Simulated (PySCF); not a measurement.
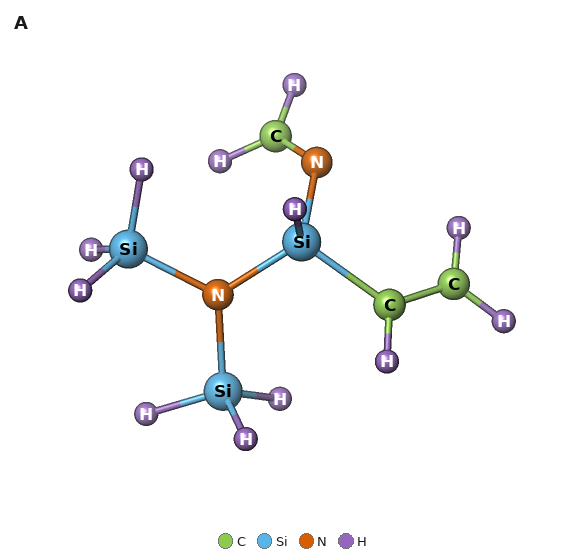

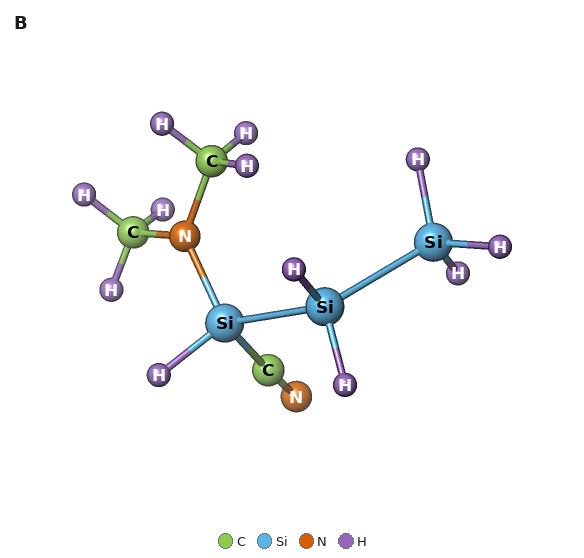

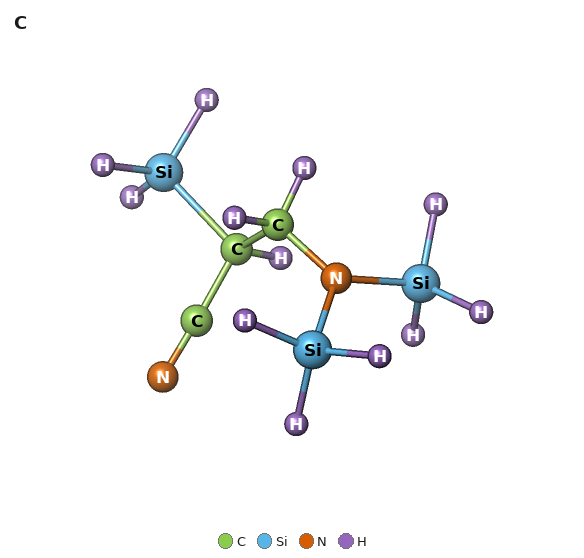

3 stationary structures of one formula. Geometries: GFN2-xTB. Electronic energies: PBE0/pcSseg-1 (PySCF 2.14.0), without zero-point energy. No frequency run is at hand to confirm each as a minimum. Each is one conformer, not always the lowest.

Which is lowest in energy, and by how much?

A is lowest; B lies 16.9 kcal/mol above it, C lies 20.9 kcal/mol above it. A is `C=C[Si@@H](N=C)N([SiH3])[SiH3]`, B is `CN(C)[Si@@H](C#N)[SiH2][SiH3]`, C is `N#C[C@@H]([SiH3])CN([SiH3])[SiH3]`.

The geometry is semi-empirical. Around Si such bond lengths and angles can be off by a tenth of an ångström or more and by several degrees, and values that hang on the shape move with them.

Time and hardware: 3 timed runs behind this (PBE0/pcSseg-1 NMR shielding; inputs of 20 atoms) needed 44 to 53 s of wall time each, on one thread of Intel Xeon Platinum 8488C. The hosts were shared with other jobs, which can slow a run.
